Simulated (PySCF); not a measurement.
## Spin–spin coupling calculation, with input and output: C3H5F3O

- system: C3H5F3O
- method: B3LYP/pcJ-1 indirect spin-spin coupling, non-relativistic, gas phase (PySCF 2.14.0)

The geometry comes from this level: PBE0-D3(BJ)/def2-SVP. Figures and captions count atoms from 1; the log counts them from 0 in places.

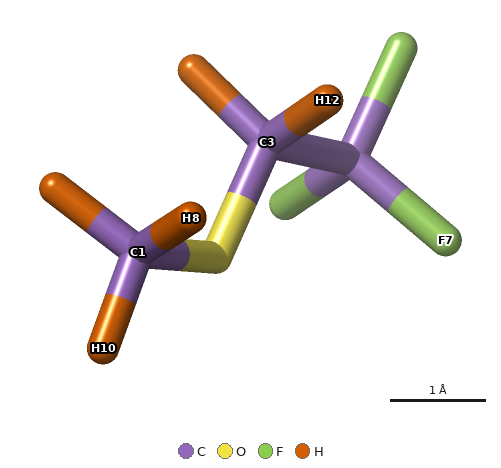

The input geometry (stick view, seen at a tilt; atoms are numbered from 1 in the order of the input). Bond lengths as drawn: C–C 1.51 Å, C–F 1.33 to 1.34 Å, C–H 1.10 to 1.11 Å and C–O 1.38 to 1.40 Å.

## The input
```
{"job": {"xc": "B3LYP", "basis": "pcJ-1", "kind": "j"}, "charge": 0, "multiplicity": 1}
C      1.871378     0.150562     0.594592
O      0.667285     0.596900     0.048627
C     -0.284953    -0.397632    -0.069795
C     -1.546097     0.202202    -0.647603
F     -1.337943     0.722947    -1.854746
F     -2.476463    -0.752032    -0.766428
F     -2.040281     1.160391     0.133465
H      1.734527    -0.264664     1.612808
H      2.345699    -0.629558    -0.033605
H      2.549404     1.012659     0.655751
H      0.034481    -1.216783    -0.745377
H     -0.550232    -0.852286     0.906202
```

The first line tells a small driver script what to run in PySCF; the rest is the geometry in Å.

Run on 1 CPU thread, shared host.

Launch command:
```bash
OMP_NUM_THREADS=1 python <driver script> task.json out
```

## The program's output
```
coarse grid: 10704 points
cycle   1  E = -491.8399134366  dE =  1.021e+00  |g| = 1.037e+00  |ddm| = 2.733e+00
cycle   2  E = -491.5977974894  dE =  2.421e-01  |g| = 1.650e+00  |ddm| = 1.463e+00
cycle   3  E = -492.0108467470  dE = -4.130e-01  |g| = 7.562e-02  |ddm| = 9.551e-01
cycle   4  E = -492.0113310193  dE = -4.843e-04  |g| = 5.613e-02  |ddm| = 6.474e-02
cycle   5  E = -492.0118407648  dE = -5.097e-04  |g| = 1.142e-02  |ddm| = 3.366e-02
cycle   6  E = -492.0118576895  dE = -1.692e-05  |g| = 3.515e-03  |ddm| = 8.162e-03
cycle   7  E = -492.0118601177  dE = -2.428e-06  |g| = 3.605e-04  |ddm| = 2.717e-03
final grid: 106504 points
cycle   8  E = -492.0817203665  dE = -2.015e-04  |g| = 7.959e-03  |ddm| = 1.584e-02
cycle   9  E = -492.0817116706  dE =  8.696e-06  |g| = 1.075e-02  |ddm| = 9.042e-03
cycle  10  E = -492.0817299625  dE = -1.829e-05  |g| = 8.336e-04  |ddm| = 5.256e-03
cycle  11  E = -492.0817300169  dE = -5.438e-08  |g| = 5.831e-04  |ddm| = 9.921e-04
cycle  12  E = -492.0817300875  dE = -7.068e-08  |g| = 6.930e-05  |ddm| = 4.563e-04
cycle  13  E = -492.0817300881  dE = -6.116e-10  |g| = 2.249e-05  |ddm| = 4.083e-05
```

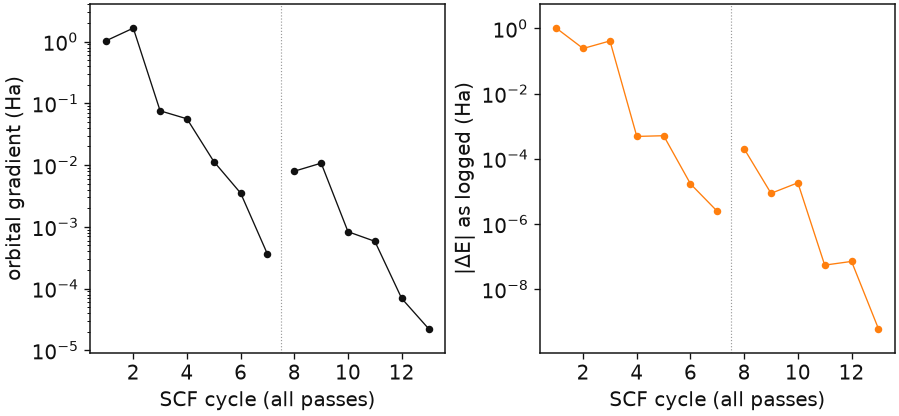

Convergence of the self-consistent field: orbital gradient and size of the energy change against the SCF cycle. The dotted line marks the change from a coarse to the final integration grid. The first 7 cycles use a coarse grid, the final grid takes over at cycle 8, and the field converges after 13 cycles in all.

```
converged SCF energy = -492.0817300881

Indirect spin-spin couplings (Hz)
  i      j    bonds     total        FC       PSO       DSO        SD
  0 C    1 O    1     22.299    22.549    -0.135    -0.114         -
  0 C    2 C    2     -1.524    -1.199    -0.305    -0.020         -
  0 C    3 C    3      8.182     8.131     0.102    -0.052         -
  0 C    5 F    4      1.476     0.918     0.495    -0.294     0.359
  0 C    7 H    1    143.453   142.415     0.272     0.766         -
  0 C    8 H    1    143.625   142.587     0.273     0.765         -
  0 C    9 H    1    152.830   151.910     0.201     0.719         -
  0 C   10 H    3      2.196     2.222    -0.003    -0.024         -
  0 C   11 H    3      2.509     2.532    -0.012    -0.011         -
  1 O    2 C    1     22.496    22.113     0.540    -0.156         -
  1 O    3 C    2    -10.224   -10.382     0.230    -0.072         -
  1 O    4 F    3      2.077     1.076     1.102    -0.082    -0.019
  1 O    5 F    3     -0.393    -1.617     1.339     0.185    -0.301
  1 O    6 F    3      2.076     1.053     1.126    -0.081    -0.022
  1 O    7 H    2     -2.700    -2.105    -0.734     0.139         -
  1 O    8 H    2     -2.770    -2.182    -0.726     0.138         -
  1 O    9 H    2    -14.941   -14.332    -0.674     0.065         -
  1 O   10 H    2     -3.350    -2.787    -0.651     0.088         -
  1 O   11 H    2     -3.262    -2.693    -0.657     0.088         -
  2 C    3 C    1     73.787    74.675    -1.340     0.452         -
  2 C    4 F    2     31.459    32.463    -2.520     0.091     1.425
  2 C    5 F    2     50.836    54.689    -3.934     0.139    -0.058
  2 C    6 F    2     31.508    32.521    -2.522     0.092     1.418
  2 C    7 H    3      2.608     2.636    -0.088     0.060         -
  2 C    8 H    3      2.369     2.399    -0.082     0.052         -
  2 C    9 H    3     14.111    14.149     0.522    -0.559         -
  2 C   10 H    1    146.244   145.159    -0.197     1.282         -
  2 C   11 H    1    145.902   144.815    -0.197     1.284         -
  3 C    4 F    1   -349.365  -322.393   -36.979     1.463     8.544
  3 C    5 F    1   -330.621  -308.984   -32.878     1.436     9.805
  3 C    6 F    1   -349.317  -322.382   -36.954     1.463     8.556
  3 C    7 H    4     -0.359    -0.381     0.143    -0.121         -
  3 C    8 H    4     -0.393    -0.415     0.149    -0.127         -
  3 C    9 H    4      1.169     1.161     0.230    -0.222         -
  3 C   10 H    2     -4.462    -4.519    -0.366     0.423         -
  3 C   11 H    2     -4.581    -4.638    -0.369     0.425         -
  4 F    5 F    2     73.176    37.545   -15.044    -0.417    51.092
  4 F    6 F    2     42.273    39.904   -43.375    -0.367    46.110
  4 F    7 H    5      0.854     0.885     1.169    -1.162    -0.038
  4 F   10 H    3      2.369     1.731     0.799     0.175    -0.336
  4 F   11 H    3     23.659    24.133     1.629    -2.104     0.001
  5 F    6 F    2     72.691    37.008   -15.007    -0.416    51.106
  5 F    9 H    5      2.032     1.931     1.264    -1.226     0.064
  5 F   10 H    3     -0.603    -0.357     0.069     0.345    -0.660
  5 F   11 H    3     -0.562    -0.318     0.068     0.349    -0.661
  6 F    8 H    5      0.823     0.856     1.167    -1.162    -0.038
  6 F   10 H    3     23.611    24.084     1.631    -2.104    -0.000
  6 F   11 H    3      2.382     1.746     0.795     0.182    -0.340
  7 H    8 H    2     -8.985    -8.994     2.287    -2.278         -
  7 H    9 H    2    -12.553   -12.521     2.418    -2.450         -
  7 H   10 H    4      0.988     1.070     0.535    -0.617         -
  7 H   11 H    4      0.515     0.445    -1.514     1.584         -
  8 H    9 H    2    -12.468   -12.437     2.424    -2.456         -
  8 H   10 H    4      0.543     0.482    -1.448     1.508         -
  8 H   11 H    4      0.982     1.064     0.521    -0.603         -
  9 H   10 H    4     -0.597    -0.472     1.623    -1.749         -
  9 H   11 H    4     -0.552    -0.427     1.608    -1.733         -
 10 H   11 H    2    -11.296   -11.492     1.450    -1.254         -
```

## Key numbers

```tsv
quantity	value
outcome	converged
total energy	−492.081730 hartree
HOMO	−7.85 eV
LUMO	0.92 eV
dipole moment	3.15 D
wall time	53 s
peak memory	0.97 GiB
```

Hardware used: one thread of Arm Neoverse V2. The machine was shared with other jobs.
